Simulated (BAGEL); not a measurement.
# HF/3-21G (density fitting with qzvpp-jkfit) run of CH6BNO (SMILES CB(N)O)

What is the vertical singlet–triplet gap of CH6BNO at HF/3-21G (density fitting with qzvpp-jkfit)? 

Program for the calculation: BAGEL 1.2.2.

## (1) Starting point

CH6BNO has 10 atoms, charge 0, and is taken as a singlet. As SMILES, `CB(N)O`. The coordinates come from a GFN2-xTB relaxation. This is one conformer, not always the lowest.

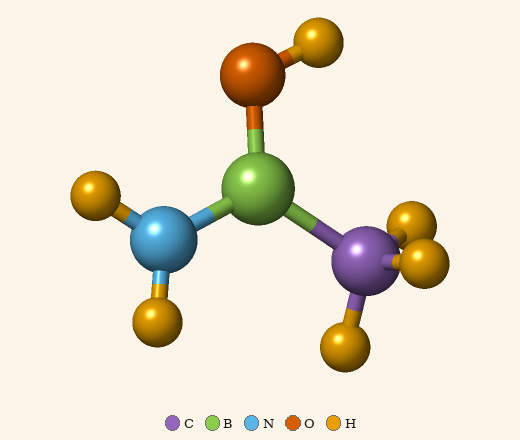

Viewed from a chosen angle; carbon purple, boron green, nitrogen blue, oxygen orange, hydrogen amber.

## (2) A single-point energy at HF/3-21G (density fitting with qzvpp-jkfit)

Input file input.json:

```json
{ "bagel": [

{
  "title": "molecule",
  "basis": "3-21g",
  "df_basis": "qzvpp-jkfit",
  "angstrom": true,
  "geometry": [
    { "atom": "C", "xyz": [   -0.979100,    0.707990,   -0.136450 ] },
    { "atom": "B", "xyz": [    0.390180,   -0.117060,   -0.092090 ] },
    { "atom": "N", "xyz": [    0.570820,   -1.144190,    0.837850 ] },
    { "atom": "O", "xyz": [    1.426270,    0.115790,   -0.950900 ] },
    { "atom": "H", "xyz": [   -1.678000,    0.246470,   -0.832310 ] },
    { "atom": "H", "xyz": [   -1.469550,    0.741440,    0.832210 ] },
    { "atom": "H", "xyz": [   -0.832440,    1.734590,   -0.467700 ] },
    { "atom": "H", "xyz": [    1.414230,   -1.688140,    0.869900 ] },
    { "atom": "H", "xyz": [   -0.114250,   -1.416110,    1.517640 ] },
    { "atom": "H", "xyz": [    1.271840,    0.819230,   -1.578170 ] }
  ]
},
{ "title": "hf" },
{ "title": "print", "file": "orbitals.molden", "orbitals": true }

]}
```

The run is started by

```sh
$ BAGEL_NUM_THREADS=1 BAGEL input.json > input.out
```

The log of the run:

```text
* using 1 threads per process

  ===============================================================
  ===============================================================

  *** Geometry ***

  { "atom" : "C", "xyz" : [     -1.850231,      1.337907,     -0.257853 ] },
  { "atom" : "B", "xyz" : [      0.737333,     -0.221211,     -0.174025 ] },
  { "atom" : "N", "xyz" : [      1.078693,     -2.162206,      1.583307 ] },
  { "atom" : "O", "xyz" : [      2.695260,      0.218811,     -1.796941 ] },
  { "atom" : "H", "xyz" : [     -3.170960,      0.465761,     -1.572838 ] },
  { "atom" : "H", "xyz" : [     -2.777047,      1.401119,      1.572649 ] },
  { "atom" : "H", "xyz" : [     -1.573084,      3.277900,     -0.883825 ] },
  { "atom" : "H", "xyz" : [      2.672507,     -3.190122,      1.643873 ] },
  { "atom" : "H", "xyz" : [     -0.215901,     -2.676060,      2.867924 ] },
  { "atom" : "H", "xyz" : [      2.403429,      1.548120,     -2.982309 ] },

  Number of auxiliary basis functions:      412

  Since a DF basis is specified, we compute 2- and 3-index integrals:
    o Being stored without compression. Storage requirement is 0.008 GB

  Number of basis functions:       48
  Number of electrons      :       32

    * METHOD: MOLECULE                             0.12

  *** RHF ***

  === Nuclear Repulsion ===
   115.4323034531

      * DIIS with orbital gradients will be used.

  === RHF iteration (3-21g) ===
      0       -194.23102527          0.03209115           0.02
      1       -194.36536182          0.01503228           0.02
      2       -194.39739544          0.00185944           0.02
      3       -194.39819151          0.00053263           0.02
      4       -194.39824561          0.00008857           0.02
      5       -194.39824780          0.00002718           0.02
      6       -194.39824799          0.00001149           0.02
      7       -194.39824803          0.00000173           0.02
      8       -194.39824803          0.00000060           0.02
      9       -194.39824803          0.00000024           0.02
     10       -194.39824803          0.00000008           0.02
     11       -194.39824803          0.00000003           0.02
     12       -194.39824803          0.00000001           0.02
    * SCF iteration converged.

    * Permanent dipole moment:
           (    0.377889,    -0.081668,    -0.083210) a.u.

    * METHOD: HF                                   0.38

    * METHOD: PRINT                                0.00

  ===============================================================
```

Run time: 0.66 s. Hardware: 1 thread of Arm Neoverse V2, shared host.

## (3) The triplet at the same level

input.json, as its differences from that of step 2:

```diff
@@ -20,4 +20,11 @@
 },
-{ "title": "hf" },
-{ "title": "print", "file": "orbitals.molden", "orbitals": true }
+{
+  "title": "uhf",
+  "nopen": 2
+},
+{
+  "title": "print",
+  "file": "orbitals.molden",
+  "orbitals": true
+}
```

The run is started by

```sh
$ BAGEL_NUM_THREADS=1 BAGEL input.json > input.out
```

The log of the run:

```text
* using 1 threads per process

  ===============================================================
  ===============================================================

  *** Geometry ***

  { "atom" : "C", "xyz" : [     -1.850231,      1.337907,     -0.257853 ] },
  { "atom" : "B", "xyz" : [      0.737333,     -0.221211,     -0.174025 ] },
  { "atom" : "N", "xyz" : [      1.078693,     -2.162206,      1.583307 ] },
  { "atom" : "O", "xyz" : [      2.695260,      0.218811,     -1.796941 ] },
  { "atom" : "H", "xyz" : [     -3.170960,      0.465761,     -1.572838 ] },
  { "atom" : "H", "xyz" : [     -2.777047,      1.401119,      1.572649 ] },
  { "atom" : "H", "xyz" : [     -1.573084,      3.277900,     -0.883825 ] },
  { "atom" : "H", "xyz" : [      2.672507,     -3.190122,      1.643873 ] },
  { "atom" : "H", "xyz" : [     -0.215901,     -2.676060,      2.867924 ] },
  { "atom" : "H", "xyz" : [      2.403429,      1.548120,     -2.982309 ] },

  Number of auxiliary basis functions:      412

  Since a DF basis is specified, we compute 2- and 3-index integrals:
    o Being stored without compression. Storage requirement is 0.008 GB

  Number of basis functions:       48
  Number of electrons      :       32

    * METHOD: MOLECULE                             0.12

  *** Open-shell HF ***

  === Nuclear Repulsion ===
   115.4323034531

      * DIIS with orbital gradients will be used.

  === UHF iteration (3-21g) ===
      0       -193.92719233          0.05327152           0.05
      1       -194.04921925          0.03232592           0.05
      2       -194.08374162          0.02136733           0.05
      3       -194.10337136          0.00258317           0.04
      4       -194.10876837          0.00177797           0.05
      5       -194.11253691          0.00152807           0.05
      6       -194.11499555          0.00151978           0.05
      7       -194.11635285          0.00151534           0.04
      8       -194.12577006          0.00099553           0.05
      9       -194.12556839          0.00115129           0.05
     10       -194.12869668          0.00127468           0.05
     11       -194.12756288          0.00132749           0.05
     12       -194.12908692          0.00056438           0.05
     13       -194.12918937          0.00024953           0.05
     14       -194.12920100          0.00025555           0.05
     15       -194.12921542          0.00004385           0.05
     16       -194.12921647          0.00002968           0.05
     17       -194.12921682          0.00000691           0.05
     18       -194.12921687          0.00000399           0.05
     19       -194.12921690          0.00000222           0.05
     20       -194.12921690          0.00000137           0.05
     21       -194.12921690          0.00000064           0.04
     22       -194.12921690          0.00000030           0.05
     23       -194.12921690          0.00000015           0.05
     24       -194.12921690          0.00000006           0.05
     25       -194.12921690          0.00000003           0.05
     26       -194.12921690          0.00000001           0.05
     27       -194.12921690          0.00000001           0.05
    * SCF iteration converged.

    * S^2 (UHF) is 2.0184

    * Permanent dipole moment:
           (   -0.135735,     1.404020,    -1.270761) a.u.

    * METHOD: UHF                                  1.39

    * METHOD: PRINT                                0.00

  ===============================================================
```

Wall time 1.7 s (1 thread of Arm Neoverse V2, shared host).

## (4) Results

At HF/3-21G (density fitting with qzvpp-jkfit):

| quantity | value |
| --- | --- |
| singlet: total energy | -194.39825 Eh |
| singlet: dipole moment | 1.01 D |
| singlet: HOMO energy | -10.73 eV |
| singlet: LUMO energy | 6.68 eV |
| singlet: HOMO–LUMO gap | 17.41 eV |
| triplet: total energy | -194.12922 Eh |
| triplet: dipole moment | 4.83 D |
| triplet: ⟨S²⟩ | 2.018 |
| vertical energy of the triplet above the singlet | 7.321 eV |

In words: At this shape the triplet lies 7.32 eV (169 kcal/mol) above the singlet.
